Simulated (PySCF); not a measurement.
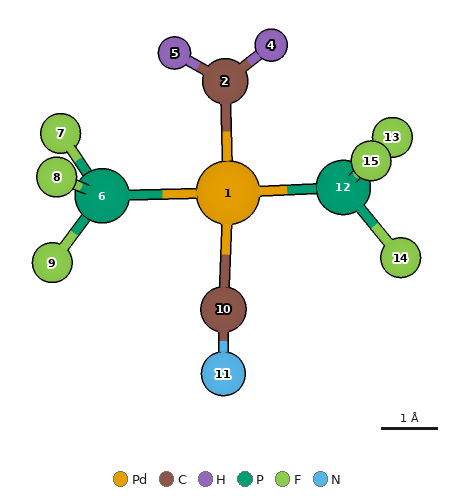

The starting structure (ball-and-stick view, seen at a tilt; atoms are numbered from 1 in the order of the input). Sticks mark near contacts. Bond lengths as drawn: C–H 1.08 to 1.13 Å, C–N 1.17 Å, C–Pd 2.02 to 2.12 Å, F–P 1.52 to 1.62 Å and P–Pd 2.09 to 2.26 Å.

# Geometry relaxation of C$_{2}$H$_{3}$F$_{6}$NP$_{2}$Pd

The run: geometry relaxation of C$_{2}$H$_{3}$F$_{6}$NP$_{2}$Pd (trans-PdMe(PF3)2(CN)). Method and program: PBE0-D3(BJ)/def2-SVP geometry optimisation, gas phase (PySCF 2.14.0).

## Log
```
step   0  E = -1540.82366056  max force = 0.057861
step   1  E = -1540.84277906  max force = 0.021618
step   2  E = -1540.84458617  max force = 0.013676
step   3  E = -1540.84581575  max force = 0.005076
step   4  E = -1540.84601780  max force = 0.002465
step   5  E = -1540.84609324  max force = 0.001306
step   6  E = -1540.84611236  max force = 0.001649
step   7  E = -1540.84612092  max force = 0.002764
step   8  E = -1540.84615611  max force = 0.002214
step   9  E = -1540.84621826  max force = 0.001538
step  10  E = -1540.84623890  max force = 0.000673
step  11  E = -1540.84624761  max force = 0.000430
optimisation converged
```

## Trajectory as extended XYZ (Å, eV, eV/Å), 12 frames, from step=0 to step=11
```
15
Properties=species:S:1:pos:R:3:forces:R:3 step=0 energy=-41927.94742
Pd   -0.2938   -0.0812   -0.0449   -2.3424   2.1257  -0.0996
C     1.7285   -0.0260   -0.1311    1.5263  -1.3336  -0.2157
H     1.9739   -0.0163   -1.2122   -0.0070  -0.0260   0.1466
H     2.3094   -0.8830    0.3273   -0.7223   0.5503  -0.4171
H     2.1885    0.8511    0.3082   -0.0346   0.6423   0.2701
P    -0.3176    2.1780   -0.1026    1.5439   1.6769   0.5504
F     0.9032    2.9692   -0.7615   -0.2872  -0.7348  -0.3048
F    -0.1598    2.8937    1.2914   -0.1091  -0.5945   0.6358
F    -1.4444    3.1104   -0.6117   -0.9613  -0.1587  -0.7407
C    -2.4087   -0.0025    0.0306    0.6065  -0.2044  -0.0868
N    -3.5743   -0.0017    0.0736    0.4150   0.0725  -0.0039
P    -0.2468   -2.1607    0.1408   -2.5927  -2.9753   1.0583
F     0.7549   -2.9820   -0.6530    2.0795  -0.9184  -1.5006
F    -1.4823   -3.1643   -0.1704    0.6227   1.5500   0.0802
F     0.0365   -2.7610    1.5595    0.2628   0.3282   0.6278
15
Properties=species:S:1:pos:R:3:forces:R:3 step=1 energy=-41928.46766
Pd   -0.3166   -0.0295   -0.0485   -0.7567   0.8071  -0.0629
C     1.7542   -0.1080   -0.1441    0.5146   0.0205  -0.1073
H     2.0135   -0.1128   -1.2176   -0.0445   0.0108   0.0391
H     2.2315   -0.9920    0.3079   -0.0980   0.0222  -0.0034
H     2.2423    0.7630    0.3186   -0.1641   0.0636   0.0105
P    -0.3753    2.2401   -0.0774    0.8618  -0.0036   0.2513
F     0.8211    3.0036   -0.7904   -0.4069  -0.0849   0.1548
F    -0.2587    2.8683    1.3676   -0.0917  -0.0129  -0.2794
F    -1.5809    3.0579   -0.6412   -0.0183  -0.0073  -0.0348
C    -2.3498    0.0714    0.0174    0.2356  -0.2187  -0.0168
N    -3.5117    0.1012    0.0590   -0.0690   0.0562   0.0081
P    -0.2074   -2.1812    0.1507   -1.1116  -0.6989   0.3364
F     0.8670   -2.9451   -0.6774    0.4211  -0.4268  -0.2854
F    -1.4651   -3.0985   -0.1803    0.6547   0.4975   0.1168
F     0.1031   -2.7145    1.5995    0.0731  -0.0248  -0.1272
15
Properties=species:S:1:pos:R:3:forces:R:3 step=2 energy=-41928.51683
Pd   -0.3545   -0.0562   -0.0468   -0.1976   0.7032  -0.0631
C     1.7285    0.0312   -0.1522    0.2771   0.0144  -0.0626
H     1.9843    0.0546   -1.2246   -0.0365   0.0484   0.0042
H     2.2681   -0.8120    0.2959   -0.0977  -0.1264   0.0915
H     2.1266    0.9440    0.3194    0.0048  -0.1029  -0.0378
P    -0.2679    2.2087   -0.0737    0.1886  -0.3419   0.1898
F     0.9543    2.9094   -0.7895   -0.2541   0.0124   0.0826
F    -0.1303    2.8345    1.3664    0.0015   0.0451  -0.1818
F    -1.4368    3.0757   -0.6469   -0.0202   0.0511  -0.0329
C    -2.3756   -0.0515    0.0212    0.1068  -0.0576  -0.0130
N    -3.5377   -0.0673    0.0655   -0.0694   0.0379   0.0057
P    -0.2726   -2.2355    0.1563   -0.3112  -0.2321   0.1335
F     0.7941   -3.0332   -0.6750    0.1452  -0.1250  -0.0125
F    -1.5401   -3.1045   -0.1772    0.1997   0.1109  -0.0029
F     0.0269   -2.7740    1.6052    0.0631  -0.0377  -0.1009
15
Properties=species:S:1:pos:R:3:forces:R:3 step=3 energy=-41928.55029
Pd   -0.3526   -0.0211   -0.0461    0.0907   0.2610  -0.0196
C     1.7465   -0.0346   -0.1492    0.0341   0.0697  -0.0192
H     2.0060   -0.0132   -1.2196   -0.0213   0.0032  -0.0052
H     2.2176   -0.9176    0.3020   -0.0098  -0.0318   0.0263
H     2.1850    0.8490    0.3367   -0.0106  -0.0235  -0.0015
P    -0.3054    2.2304   -0.0584    0.0082  -0.2188   0.0808
F     0.8708    2.9802   -0.7851    0.0967   0.0224  -0.0558
F    -0.1831    2.8798    1.3679    0.0007   0.0294   0.0331
F    -1.5021    3.0606   -0.6318   -0.0737  -0.0263  -0.0106
C    -2.3647    0.0047    0.0231   -0.0821  -0.0534   0.0047
N    -3.5275    0.0119    0.0693    0.0060   0.0164   0.0008
P    -0.2443   -2.2212    0.1439    0.1862   0.0075   0.0143
F     0.8347   -3.0133   -0.6897   -0.0089   0.0689   0.0348
F    -1.4911   -3.0944   -0.1986   -0.2368  -0.1449  -0.0816
F     0.0775   -2.7773    1.5797    0.0205   0.0201  -0.0014
15
Properties=species:S:1:pos:R:3:forces:R:3 step=4 energy=-41928.55579
Pd   -0.3529   -0.0138   -0.0422    0.0130   0.1268  -0.0046
C     1.7470   -0.0298   -0.1465    0.0026   0.0133   0.0033
H     2.0037   -0.0029   -1.2174   -0.0071  -0.0019   0.0024
H     2.2096   -0.9201    0.3021   -0.0115   0.0123  -0.0052
H     2.1884    0.8476    0.3459    0.0068  -0.0021   0.0036
P    -0.3004    2.2239   -0.0460   -0.0093  -0.1017   0.0399
F     0.8744    2.9720   -0.7799    0.0345   0.0164  -0.0209
F    -0.1779    2.8801    1.3774    0.0066   0.0299   0.0101
F    -1.5039    3.0446   -0.6211   -0.0168  -0.0070   0.0058
C    -2.3708    0.0041    0.0286   -0.0052  -0.0281   0.0033
N    -3.5337    0.0112    0.0758    0.0147   0.0073   0.0004
P    -0.2456   -2.2191    0.1314    0.0696  -0.0514  -0.0267
F     0.8416   -2.9967   -0.7047   -0.0401   0.0335   0.0130
F    -1.4940   -3.0945   -0.2222   -0.0404  -0.0482  -0.0220
F     0.0819   -2.7827    1.5628   -0.0175   0.0008  -0.0025
15
Properties=species:S:1:pos:R:3:forces:R:3 step=5 energy=-41928.55784
Pd   -0.3528   -0.0076   -0.0349    0.0164  -0.0175   0.0181
C     1.7477   -0.0169   -0.1409   -0.0320  -0.0023   0.0099
H     2.0010    0.0193   -1.2121    0.0087  -0.0011  -0.0007
H     2.2043   -0.9136    0.3000    0.0047   0.0043  -0.0074
H     2.1915    0.8537    0.3606    0.0142   0.0060   0.0003
P    -0.2927    2.2174   -0.0244   -0.0214   0.0320  -0.0028
F     0.8786    2.9638   -0.7683   -0.0089  -0.0010   0.0008
F    -0.1640    2.8838    1.3940    0.0062   0.0099   0.0004
F    -1.5017    3.0320   -0.5987    0.0157   0.0039   0.0193
C    -2.3705   -0.0019    0.0390    0.0068   0.0002   0.0012
N    -3.5331    0.0029    0.0883   -0.0009  -0.0018   0.0014
P    -0.2517   -2.2225    0.1080   -0.0110  -0.0672  -0.0495
F     0.8378   -2.9857   -0.7373   -0.0299   0.0154   0.0026
F    -1.5007   -3.0957   -0.2614    0.0511   0.0232   0.0046
F     0.0736   -2.8053    1.5319   -0.0198  -0.0040   0.0018
15
Properties=species:S:1:pos:R:3:forces:R:3 step=6 energy=-41928.55836
Pd   -0.3513   -0.0045   -0.0266    0.0065  -0.0841   0.0301
C     1.7493   -0.0086   -0.1348   -0.0366  -0.0135   0.0071
H     2.0011    0.0370   -1.2059    0.0124   0.0001  -0.0013
H     2.2033   -0.9109    0.2971    0.0072   0.0023  -0.0067
H     2.1968    0.8556    0.3745    0.0063   0.0075  -0.0010
P    -0.2891    2.2162   -0.0002   -0.0149   0.0848  -0.0245
F     0.8770    2.9630   -0.7531   -0.0262  -0.0129   0.0111
F    -0.1518    2.8869    1.4156    0.0064  -0.0102  -0.0007
F    -1.5026    3.0292   -0.5680    0.0194   0.0052   0.0221
C    -2.3695   -0.0068    0.0507    0.0200   0.0154  -0.0003
N    -3.5320   -0.0043    0.1022   -0.0049  -0.0066   0.0016
P    -0.2561   -2.2270    0.0799   -0.0486  -0.0259  -0.0404
F     0.8331   -2.9757   -0.7771   -0.0057  -0.0030  -0.0037
F    -1.5054   -3.0937   -0.3057    0.0668   0.0470   0.0078
F     0.0644   -2.8324    1.4955   -0.0080  -0.0061  -0.0012
15
Properties=species:S:1:pos:R:3:forces:R:3 step=7 energy=-41928.55859
Pd   -0.3475   -0.0011   -0.0099   -0.0122  -0.1421   0.0306
C     1.7510    0.0015   -0.1235   -0.0149  -0.0215  -0.0035
H     2.0023    0.0662   -1.1938    0.0119   0.0022  -0.0001
H     2.2026   -0.9106    0.2902    0.0088   0.0009  -0.0029
H     2.2043    0.8539    0.4009   -0.0083   0.0062  -0.0018
P    -0.2864    2.2167    0.0514    0.0003   0.1055  -0.0457
F     0.8668    2.9678   -0.7178   -0.0384  -0.0190   0.0219
F    -0.1279    2.8845    1.4665    0.0097  -0.0338   0.0010
F    -1.5095    3.0307   -0.4938    0.0144   0.0056   0.0201
C    -2.3651   -0.0146    0.0746    0.0119   0.0314   0.0005
N    -3.5273   -0.0167    0.1305   -0.0083  -0.0111   0.0016
P    -0.2617   -2.2331    0.0184   -0.0703   0.0685  -0.0027
F     0.8257   -2.9519   -0.8634    0.0350  -0.0329  -0.0165
F    -1.5117   -3.0821   -0.4003    0.0495   0.0496   0.0053
F     0.0516   -2.8870    1.4139    0.0109  -0.0096  -0.0078
15
Properties=species:S:1:pos:R:3:forces:R:3 step=8 energy=-41928.55955
Pd   -0.3461   -0.0020   -0.0021   -0.0294  -0.1139   0.0139
C     1.7511    0.0033   -0.1196    0.0083  -0.0132  -0.0089
H     2.0041    0.0790   -1.1889    0.0044   0.0030   0.0008
H     2.2044   -0.9123    0.2844    0.0044  -0.0015   0.0014
H     2.2048    0.8507    0.4129   -0.0145   0.0030  -0.0011
P    -0.2882    2.2180    0.0816    0.0088   0.0627  -0.0355
F     0.8560    2.9753   -0.6943   -0.0286  -0.0113   0.0165
F    -0.1133    2.8728    1.5008    0.0117  -0.0331   0.0049
F    -1.5171    3.0372   -0.4417    0.0043   0.0027   0.0122
C    -2.3635   -0.0178    0.0875    0.0073   0.0278   0.0020
N    -3.5256   -0.0227    0.1460   -0.0045  -0.0090   0.0016
P    -0.2616   -2.2338   -0.0185   -0.0438   0.1020   0.0268
F     0.8234   -2.9369   -0.9150    0.0447  -0.0350  -0.0203
F    -1.5126   -3.0711   -0.4530    0.0114   0.0247  -0.0039
F     0.0515   -2.9156    1.3638    0.0155  -0.0090  -0.0104
15
Properties=species:S:1:pos:R:3:forces:R:3 step=9 energy=-41928.56124
Pd   -0.3471   -0.0059    0.0026   -0.0371  -0.0236  -0.0156
C     1.7487    0.0021   -0.1202    0.0361   0.0034  -0.0069
H     2.0055    0.0901   -1.1876   -0.0072   0.0023   0.0016
H     2.2070   -0.9149    0.2754   -0.0034  -0.0006   0.0042
H     2.1980    0.8464    0.4216   -0.0116  -0.0031   0.0006
P    -0.2935    2.2190    0.1138    0.0129  -0.0233  -0.0043
F     0.8392    2.9877   -0.6656   -0.0001   0.0081  -0.0004
F    -0.0949    2.8443    1.5429    0.0086  -0.0113   0.0072
F    -1.5284    3.0492   -0.3751   -0.0110   0.0000   0.0015
C    -2.3637   -0.0196    0.0998   -0.0065   0.0087   0.0031
N    -3.5257   -0.0279    0.1620    0.0021  -0.0018   0.0026
P    -0.2568   -2.2306   -0.0581    0.0179   0.0791   0.0477
F     0.8248   -2.9184   -0.9715    0.0272  -0.0142  -0.0149
F    -1.5093   -3.0563   -0.5043   -0.0386  -0.0197  -0.0177
F     0.0634   -2.9412    1.3082    0.0108  -0.0041  -0.0086
15
Properties=species:S:1:pos:R:3:forces:R:3 step=10 energy=-41928.56180
Pd   -0.3498   -0.0077    0.0054   -0.0301   0.0084  -0.0240
C     1.7466    0.0048   -0.1203    0.0294   0.0078  -0.0006
H     2.0050    0.1036   -1.1863   -0.0086   0.0011   0.0005
H     2.2067   -0.9142    0.2684   -0.0041   0.0002   0.0026
H     2.1918    0.8454    0.4303   -0.0052  -0.0027   0.0013
P    -0.2966    2.2163    0.1401    0.0080  -0.0346   0.0041
F     0.8252    2.9955   -0.6442    0.0087   0.0104  -0.0040
F    -0.0776    2.8209    1.5751    0.0023   0.0017   0.0047
F    -1.5378    3.0526   -0.3211   -0.0108   0.0017  -0.0013
C    -2.3660   -0.0233    0.1102   -0.0042   0.0000   0.0003
N    -3.5277   -0.0346    0.1765    0.0028   0.0011   0.0041
P    -0.2523   -2.2276   -0.0896    0.0277   0.0330   0.0344
F     0.8279   -2.8992   -1.0178    0.0091  -0.0020  -0.0058
F    -1.5051   -3.0480   -0.5452   -0.0292  -0.0235  -0.0083
F     0.0769   -2.9605    1.2627    0.0041  -0.0026  -0.0078
15
Properties=species:S:1:pos:R:3:forces:R:3 step=11 energy=-41928.56204
Pd   -0.3527   -0.0087    0.0024   -0.0138   0.0176  -0.0176
C     1.7449    0.0069   -0.1224    0.0127   0.0062   0.0032
H     2.0032    0.1064   -1.1882   -0.0052   0.0006  -0.0004
H     2.2059   -0.9114    0.2671   -0.0019   0.0009   0.0003
H     2.1872    0.8482    0.4293   -0.0005  -0.0014   0.0008
P    -0.2992    2.2149    0.1396    0.0022  -0.0221   0.0070
F     0.8208    2.9973   -0.6442    0.0063   0.0056  -0.0040
F    -0.0767    2.8143    1.5763    0.0002   0.0038   0.0028
F    -1.5417    3.0526   -0.3159   -0.0061   0.0003  -0.0014
C    -2.3686   -0.0252    0.1097   -0.0011  -0.0039  -0.0032
N    -3.5302   -0.0371    0.1781    0.0014   0.0017   0.0046
P    -0.2477   -2.2270   -0.0892    0.0181  -0.0041   0.0121
F     0.8331   -2.8959   -1.0193   -0.0028   0.0063  -0.0007
F    -1.4990   -3.0528   -0.5415   -0.0117  -0.0121  -0.0021
F     0.0880   -2.9586    1.2621    0.0022   0.0007  -0.0014
```

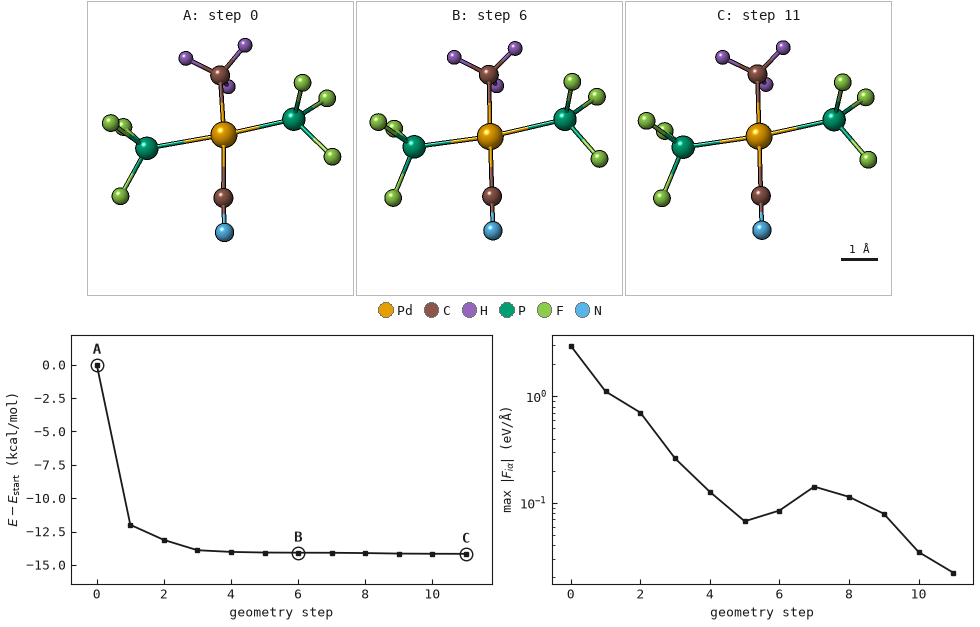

Frames of the relaxation (ball-and-stick view, seen at a tilt) above the curves, on which the letters mark them (steps are counted from 0).

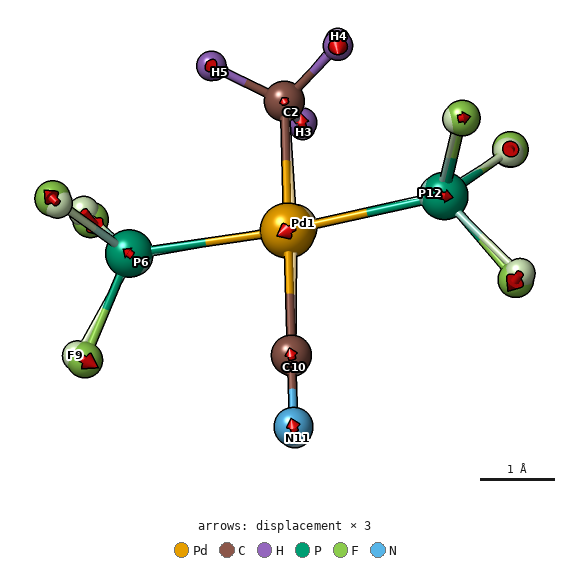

Start (faint) and end (solid) with the displacements as red arrows, magnified 3 times (ball-and-stick view, seen at a tilt). The two geometries are laid on each other by the best rigid fit. F7 moves most after the best rigid fit: 0.18 Å. By element the largest moves are F 0.18 Å, H 0.13 Å, Pd 0.10 Å, N 0.07 Å, P 0.07 Å, C 0.06 Å. Distances before and after: Pd1–P12 2.088 → 2.223 Å, Pd1–C10 2.118 → 2.019 Å, Pd1–C2 2.025 → 2.101 Å, P12–F14 1.622 → 1.566 Å. Among the angles that change: Pd1–P6–F9 128.2° → 119.8°, F14–P12–F15 94.3° → 100.0°, Pd1–P12–F14 125.6° → 120.0°. After 11 geometry steps the energy has fallen by 14.2 kcal/mol. Largest force component: 3 eV/Å at the start, 0.022 eV/Å at the end. (Atoms are counted from 1 in the order of the input.)

This output came from the following input.

## Input
```
{"job": {"xc": "PBE0", "basis": "def2-SVP", "d3": "d3bj", "grid": 1, "maxiter": 30, "shake": 0.03, "kind": "geom"}, "charge": 0, "multiplicity": 1}
Pd    -0.293780    -0.081190    -0.044890
C      1.728480    -0.025980    -0.131150
H      1.973910    -0.016280    -1.212240
H      2.309430    -0.882970     0.327290
H      2.188540     0.851150     0.308220
P     -0.317650     2.177980    -0.102610
F      0.903160     2.969240    -0.761500
F     -0.159800     2.893730     1.291420
F     -1.444390     3.110440    -0.611700
C     -2.408670    -0.002520     0.030610
N     -3.574260    -0.001700     0.073630
P     -0.246800    -2.160680     0.140790
F      0.754850    -2.982020    -0.652950
F     -1.482310    -3.164300    -0.170440
F      0.036530    -2.761010     1.559520
```

The first line tells a small driver script what to run in PySCF; the rest is the geometry in Å.

Launch command:
```bash
OMP_NUM_THREADS=1 python <driver script> task.json out
```

## Results in brief

| quantity | value |
| --- | --- |
| outcome | converged |
| total energy | −1540.846248 hartree |
| dipole moment | 5.19 D |
| point group | C1 |
| hardware | 1 CPU thread, shared host |
| wall time | 7.1 min |
| peak memory | 1.3 GiB |

Hardware: one thread of Arm Neoverse V2. The machine was shared with other jobs.
